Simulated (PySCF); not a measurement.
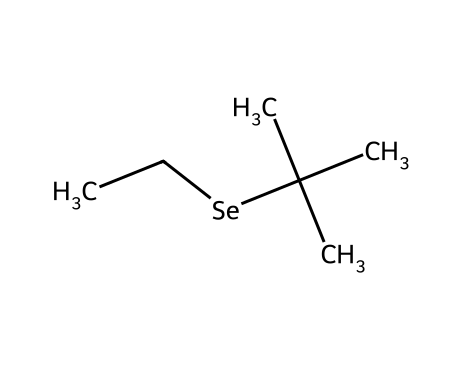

Computed geometry: GFN2-xTB optimisation. No frequency run is at hand to confirm it as a minimum. Level of theory: PBE0/pcSseg-1, gas phase (PySCF 2.14.0).

Predict the main results.

The species is C6H14Se (`CC[Se]C(C)(C)C`).
- dipole moment: 1.65 D
- HOMO energy (Kohn–Sham orbital): −5.87 eV
- LUMO energy (Kohn–Sham orbital): 0.44 eV
- HOMO–LUMO gap: 6.32 eV

The geometry is semi-empirical. Around Se such bond lengths and angles can be off by a tenth of an ångström or more and by several degrees, and values that hang on the shape move with them.

Timing: the PBE0/pcSseg-1 NMR shielding run behind this (21 atoms in its input) took 82 s (wall time) on one thread of Arm Neoverse N1, with a peak memory of 0.91 GiB. The host was shared, so the time is rough.
